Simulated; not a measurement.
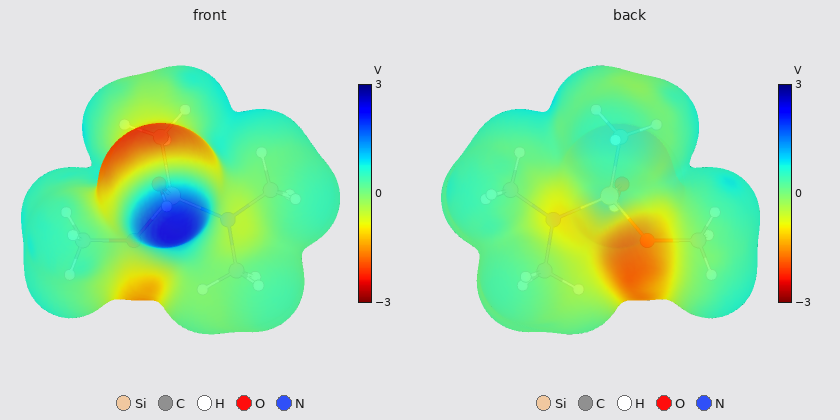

*C4H13NO2Si. The molecular electrostatic potential painted on the density surface at 0.002 e/bohr³, seen from the front and from behind; the colour scale runs from red (negative) to blue (positive).*

These are results of RKS B3LYP-D4/6-31G, not measurements.

The calculation's input:

```
crystal:
  periodic: [false, false, false]
  atoms:
    - { symbol: Si, position_ang: [0.0, 0.0, 0.0] }
    - { symbol: C, position_ang: [0.0, 0.0, 1.87] }
    - { symbol: H, position_ang: [-0.9996, -0.3092, 2.2405] }
    - { symbol: H, position_ang: [0.7676, -0.7111, 2.2405] }
    - { symbol: H, position_ang: [0.232, 1.0203, 2.2405] }
    - { symbol: O, position_ang: [1.5842, 0.0, -0.5594] }
    - { symbol: H, position_ang: [1.9006, -0.9521, -0.6761] }
    - { symbol: "N", position_ang: [-0.8572, 1.4851, -0.6061] }
    - { symbol: C, position_ang: [-2.2719, 1.4087, -0.9981] }
    - { symbol: H, position_ang: [-2.8245, 0.7784, -0.2704] }
    - { symbol: H, position_ang: [-2.7088, 2.429, -1.0098] }
    - { symbol: H, position_ang: [-2.3521, 0.9607, -2.0106] }
    - { symbol: C, position_ang: [-0.1354, 2.762, -0.7039] }
    - { symbol: H, position_ang: [-0.2436, 3.1711, -1.73] }
    - { symbol: H, position_ang: [-0.5567, 3.4827, 0.0276] }
    - { symbol: H, position_ang: [0.9399, 2.5975, -0.4831] }
    - { symbol: O, position_ang: [-0.7913, -1.3709, -0.5594] }
    - { symbol: C, position_ang: [-1.5365, -2.2685, 0.2501] }
    - { symbol: H, position_ang: [-1.2251, -2.1576, 1.3097] }
    - { symbol: H, position_ang: [-2.6187, -2.04, 0.1571] }
    - { symbol: H, position_ang: [-1.349, -3.3106, -0.083] }
basis:
  gaussian: { orbitals: "6-31G" }
hamiltonian:
  xc: b3lyp
  dispersion: d4
relax:
  f_tol: 0.02
  max_steps: 40
output:
  orbitals: {}
```

Launched as:

```sh
dft run input.yaml --threads 2 --pin off --max-ram 3072MiB --backend cpu --events-out ev --progress --plain --runs-dir out
```

The fields are those of the run's last geometry, not of the input's.

Question: Where is the surface potential most negative and most positive?

Answer: The most negative region (about −2.1 V, or −48 kcal/mol for a unit charge) lies over O6, the most positive (about +2.2 V, or +51 kcal/mol for a unit charge) over H7. O6 is a likely acceptor of a hydrogen bond.

Cost: the B3LYP-D4/6-31G relaxation behind this (21 atoms in its input) needed 5.5 min of wall time on 2 threads of Intel Xeon at 2.5 GHz (Skylake/Cascade Lake), with a peak memory of 0.33 GiB. The host was shared, so the time is rough. The program was a development build.
